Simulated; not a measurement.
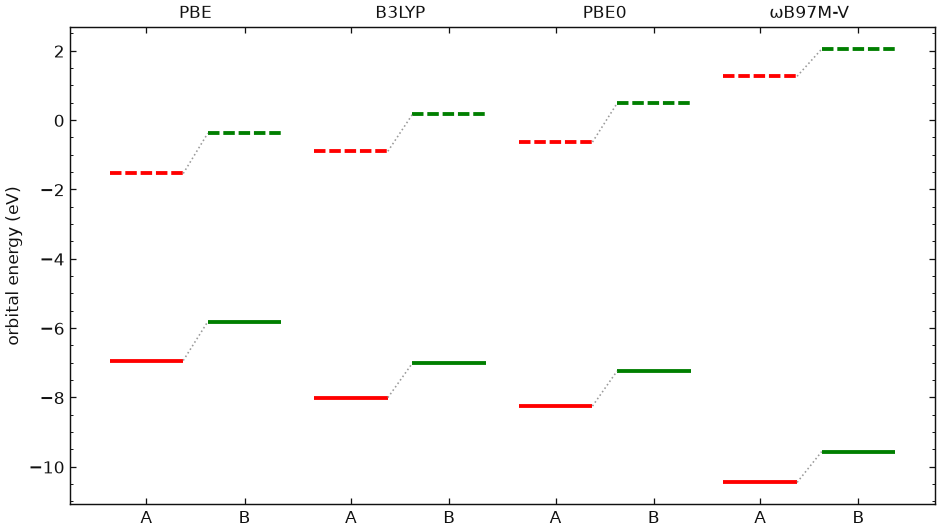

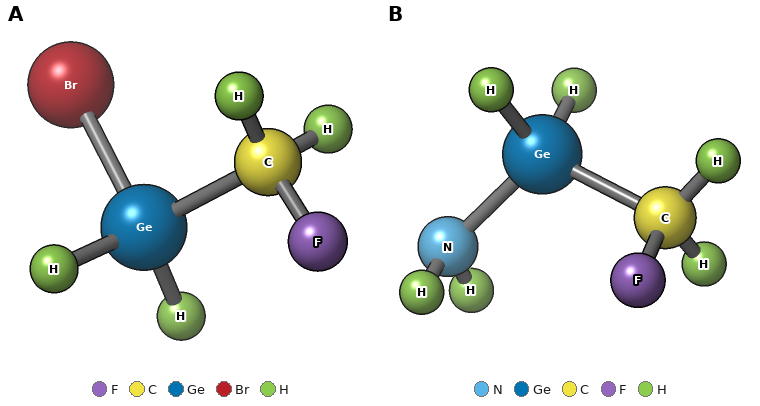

One change: A, CH₄BrFGe (SMILES F[CH2][GeH2][Br]), becomes B, CH₆FGeN (SMILES [NH2][GeH2][CH2]F). Br on Ge is replaced by NH₂. HOMO (solid) and LUMO (dashed) computed in def2-TZVPP at PBE0-D4/def2-TZVP geometries, both minima by their frequencies, gas phase. Empty levels above zero depend strongly on the basis.

What does the change do to HOMO and LUMO?

PBE: the HOMO rises by 1.12 eV, the LUMO rises by 1.16 eV, and the separation goes from 5.40 to 5.44 eV. B3LYP: the HOMO rises by 1.00 eV, the LUMO rises by 1.06 eV, and the separation goes from 7.11 to 7.18 eV. PBE0: the HOMO rises by 1.01 eV, the LUMO rises by 1.11 eV, and the separation goes from 7.62 to 7.72 eV. ωB97M-V: the HOMO rises by 0.89 eV, the LUMO rises by 0.78 eV, and the separation goes from 11.72 to 11.61 eV.

Do the functionals agree on the effect?

They agree on the direction for both levels; the HOMO shift lies between 0.89 and 1.12 eV and the LUMO shift between 0.78 and 1.16 eV, while the separations themselves differ by up to 6.3 eV between functionals.

Known limits of this run: one conformer of each flexible molecule.
